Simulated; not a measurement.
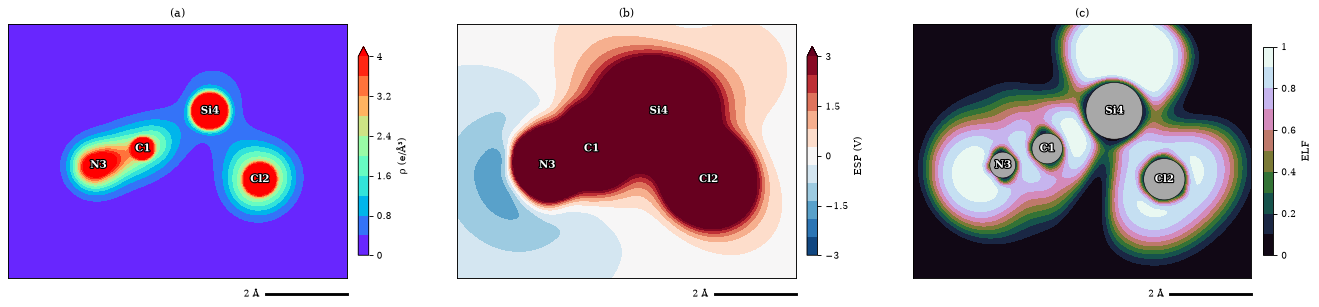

*CClNSi (SMILES N#C[Si]Cl). (a) total electron density; (b) molecular electrostatic potential; (c) electron localisation function on the molecular plane. Grey discs cover the atomic cores in the ELF map.*

Geometry: r2SCAN-D4/def2-SVP.

Method: isolated molecule in a Gaussian basis; Kohn-Sham density functional theory, functional PBE0.

```yaml
atoms:
  - { symbol: C, position_ang: [0.7599, -0.2104, 0.4936] }
  - { symbol: Cl, position_ang: [-1.8480, 0.4370, -0.8019] }
  - { symbol: N, position_ang: [1.7714, -0.7851, 0.3745] }
  - { symbol: Si, position_ang: [-0.7739, 0.8058, 0.9513] }
```

Question: What do the fields say about this system?

Answer: The plane passes through C, Cl, N and Si nuclei. C–N (1.17 Å): ρ at the midpoint is about 3.6 e/Å³; the ELF peaks at about 0.85 between the atoms (a short, multiple covalent bond). C–Si (1.90 Å): ρ at the midpoint is about 0.87 e/Å³; the ELF peaks at about 0.95 between the atoms, as expected for a covalent bond. Si–Cl (2.09 Å): the density is about 0.85 e/Å³ at the midpoint; the ELF peaks at about 0.85 between the atoms (a polar covalent bond). The ELF also peaks beside Cl2, N3 and Si4, away from the bonds: lone-pair regions. Outside the dense part of the molecule the potential is most negative (−1.8 V) near N3.

Timing: the run behind this (4 atoms in its input) needed 13 s on one thread of AMD EPYC (Zen 3). Launch command: `dft run input.yaml --threads 1 --pin off --max-ram 2610MiB --events-out events.jsonl --progress --plain --runs-dir runs`. The host was shared, so the time is rough. The program was a development build.
